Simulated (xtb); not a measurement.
**CH$_{4}$F$_{2}$GaO (charge −1): calculation of the molecule and its ions**

- system: CH$_{4}$F$_{2}$GaO, charge −1
- method: GFN2-xTB, GBSA solvent n-hexane (xtb 6.7.1)

The geometry comes from this level: GFN2-xTB.

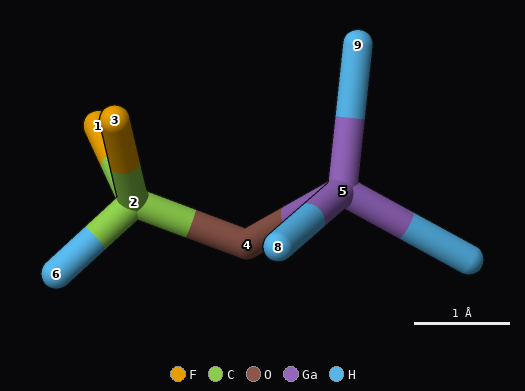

The structure as given in the input (stick view, seen at a tilt; atoms are numbered from 1 in the order of the input). Sticks mark near contacts.

## The input (struc.tmol)
```
$coord
      3.559393642039     -2.491150361049      1.217871795538  f
      2.304332036369     -0.693605076783     -0.234666190156  c
      1.993131938165      1.284465744169      1.513576139519  f
      0.248121040163     -1.493620631643     -1.176694663282  o
     -2.460744667704      0.544014356757     -0.044427461190  ga
      3.765884015677      0.000888171279     -1.578544923684  h
     -4.621079573376     -0.733553887057     -1.553147004569  h
     -1.952994155278      3.274649709580     -0.982808762895  h
     -2.836063173316      0.307911974747      2.838841070719  h
$end
```

Run on 1 thread of Arm Neoverse V2, 24 GiB of memory available, shared host.

Run as:
```bash
xtb struc.tmol --gbsa n-hexane --chrg -1 --acc 3 --vipea -P 1 | tee struc.out
```

## Output
```
* xtb version 6.7.1
   ID    Z sym.   atoms
    1    9 f      1, 3
    2    6 c      2
    3    8 o      4
    4   31 ga     5
    5    1 h      6-9

           -------------------------------------------------
          |                Calculation Setup                |
           -------------------------------------------------

          program call               : xtb struc.tmol --gbsa n-hexane --chrg -1 --acc 3 --vipea -P 1
          coordinate file            : struc.tmol
          omp threads                :                     1

molecular fragmentation (1/2 indicates fragments):
111112112
# atoms in fragment 1/2:     7     2
 fragment masses (1/2) :      137.75        2.02
CMA distance (Bohr)    :   0.924
constraining FC (au)   :  0.0500
########################################################################
[ERROR] Program stopped due to fatal error
-2- Could not setup defaults
-1- solv_model_loadInternalParam: solvent: 'hexane' is not parametrized
########################################################################
```

## Outcome

```json
{"quantity": "outcome", "value": "refused by the program"}
```

Settings chosen away from the usual ones: method = gfn2-xtb; task = vipea; x = {"accuracy": 3}; partner = base; sm = GBSA; solvent = n-hexane. The program refused the input.

Time and hardware: the xtb run behind this (9 atoms in its input) lasted 0.02 s of wall time on one thread of Arm Neoverse V2. The machine was shared, so the time is rough.
